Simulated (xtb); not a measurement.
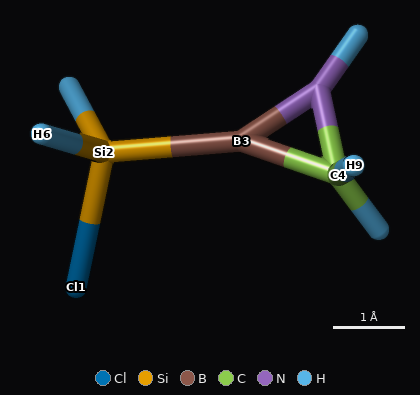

The input geometry (stick view, seen at a tilt; atoms are numbered from 1 in the order of the input).

# Energy and gradient calculation of CH5BClNSi

- system: CH5BClNSi, SMILES Cl[SiH2]B1CN1
- method: GFN-FF (xtb 6.7.1)

A bond length was changed on purpose from its optimised value.

The input (struc.tmol)
```
$coord
     -4.444590491693      2.887934265711     -2.402227408529  cl
     -0.962581134457      3.052151465941     -0.645726975689  si
      0.395187086086     -0.430613781745     -0.346583330161  b
      0.212828515060     -3.318115300173      0.324647389306  c
      2.401320339989     -1.955055846480     -0.647805674426  n
     -1.394617879974      4.369991663197      2.268994157838  h
      0.653890592548      4.759896964765     -2.175460273574  h
     -0.697641531785     -4.643569203985     -0.958287676702  h
      0.314495780565     -3.968370059657      2.273899886858  h
      4.186166664698     -2.397818677480     -1.107576040548  h
$end
```

Run as:
```bash
xtb --gfnff --grad --parallel 1 -- struc.tmol > xtb.out
```

The program's output
```
* xtb version 6.7.1
   ID    Z sym.   atoms
    1   17 cl     1
    2   14 si     2
    3    5 b      3
    4    6 c      4
    5    7 n      5
    6    1 h      6-10

           -------------------------------------------------
          |                Calculation Setup                |
           -------------------------------------------------

          program call               : xtb --gfnff --grad --parallel 1 -- struc.tmol
          coordinate file            : struc.tmol
          omp threads                :                     1

          ==================== Thresholds ====================
          CN  :   150.00000
          rep :   500.00000
          disp:  2500.00000
          HB1 :   250.00000
          HB2 :   450.00000

          Pauling EN used:
          Z : 1  EN :  2.20
          Z : 5  EN :  2.04
          Z : 6  EN :  2.55
          Z : 7  EN :  3.04
          Z :14  EN :  1.90
          Z :17  EN :  3.16
          electric field strengths (au): 0.000

           -------------------------------------------------
          |           Force Field Initialization            |
           -------------------------------------------------

          distances ...
          ----------------------------------------
          generating topology and atomic info file ...
          pair mat ...
          computing topology distances matrix with Floyd-Warshall algo ...
          making topology EEQ charges ...
          #fragments for EEQ constrain: 1
          ----------------------------------------
          generating topology and atomic info file ...
          pair mat ...
          computing topology distances matrix with Floyd-Warshall algo ...
          making topology EEQ charges ...
          #fragments for EEQ constrain: 1
          rings ...
          # BATM   46
          # H in HB   3

  atom   neighbors  erfCN metchar sp-hybrid imet pi  qest     coordinates
    1  cl      1    0.97   0.00         0    0    0  -0.172   -4.444590    2.887934   -2.402227
    2  si      4    3.29   0.16         3    0    0   0.156   -0.962581    3.052151   -0.645727
    3  b       3    2.76   0.02         2    0    1  -0.048    0.395187   -0.430614   -0.346583
    4  c       4    3.48   0.00         3    0    0   0.008    0.212829   -3.318115    0.324647
    5  n       3    2.79   0.00         3    0    1  -0.179    2.401320   -1.955056   -0.647806
    6  h       1    0.72   0.07         0    0    0   0.015   -1.394618    4.369992    2.268994
    7  h       1    0.95   0.01         0    0    0   0.015    0.653891    4.759897   -2.175460
    8  h       1    0.97   0.00         0    0    0   0.047   -0.697642   -4.643569   -0.958288
    9  h       1    0.97   0.00         0    0    0   0.047    0.314496   -3.968370    2.273900
   10  h       1    0.98   0.00         0    0    0   0.111    4.186167   -2.397819   -1.107576

          #atoms :   10
          #bonds :   10
          #angl  :   18
          #tors  :   21
          #nmol  :   1
          #optfrag :   1
           -------------------------------------------------
          |                   G F N - F F                   |
          |          A general generic force-field          |
          |                  Version 1.0.3                  |
           -------------------------------------------------
          Number of HB bonds (bound hydrogen)     30
          Number of HB bonds (unbound hydrogen)   24
          Number of XB bonds                      0

 E+G (total)                   0 d,  0 h,  0 min,  0.000 sec
 distance/D3 list               ...        0 min,  0.000 sec (  0.819%)
 non bonded repulsion           ...        0 min,  0.000 sec ( 12.837%)
 dCN                            ...        0 min,  0.000 sec (  6.786%)
 EEQ energy and q               ...        0 min,  0.000 sec (  7.873%)
 D3                             ...        0 min,  0.000 sec ( 12.432%)
 EEQ gradient                   ...        0 min,  0.000 sec (  2.095%)
 bonds                          ...        0 min,  0.000 sec (  8.369%)
 bend and torsion               ...        0 min,  0.000 sec ( 14.480%)
 bonded ATM                     ...        0 min,  0.000 sec (  6.751%)
 HB/XB (incl list setup)        ...        0 min,  0.000 sec ( 19.304%)

         :::::::::::::::::::::::::::::::::::::::::::::::::::::
         ::                     SUMMARY                     ::
         :::::::::::::::::::::::::::::::::::::::::::::::::::::
         :: total energy              -1.280307114261 Eh    ::
         :: gradient norm              0.099439413446 Eh/a0 ::
         ::.................................................::
         :: bond energy               -1.343880539693 Eh    ::
         :: angle energy               0.039889137785 Eh    ::
         :: torsion energy             0.004460269064 Eh    ::
         :: repulsion energy           0.044725084724 Eh    ::
         :: electrostat energy        -0.020790910463 Eh    ::
         :: dispersion energy         -0.004864849420 Eh    ::
         :: HB energy                 -0.000000008201 Eh    ::
         :: XB energy                  0.000000000000 Eh    ::
         :: bonded atm energy          0.000154701944 Eh    ::
         :: external energy            0.000000000000 Eh    ::
         :: add. restraining           0.000000000000 Eh    ::
         :: total charge               0.000000000000 e     ::
         :::::::::::::::::::::::::::::::::::::::::::::::::::::

           -------------------------------------------------
          |                Property Printout                |
           -------------------------------------------------

molecular dipole:
                 x           y           z       tot (Debye)
 q only:        0.640      -0.219       0.439       2.050

           -------------------------------------------------
          | TOTAL ENERGY               -1.280307114261 Eh   |
          | GRADIENT NORM               0.099439413446 Eh/α |
           -------------------------------------------------
########################################################################
[WARNING] Runtime exception occurred
-1- gfnff_setup: Could not read topology file.
########################################################################

------------------------------------------------------------------------
------------------------------------------------------------------------
 total:
 *  cpu-time:     0 d,  0 h,  0 min,  0.002 sec
 * ratio c/w:     1.000 speedup
 SCF:
 *  cpu-time:     0 d,  0 h,  0 min,  0.000 sec
 * ratio c/w:     0.998 speedup
```

Key numbers

- outcome: converged
- total energy: −1.280307 hartree
- dispersion energy: −0.004865 hartree
- largest force: 3.441 eV/Å
- dipole moment: 2.05 D
- hardware: 1 thread of Intel Xeon (Granite Rapids), 16 GiB of memory available, shared host
- peak memory: 0.071 GiB
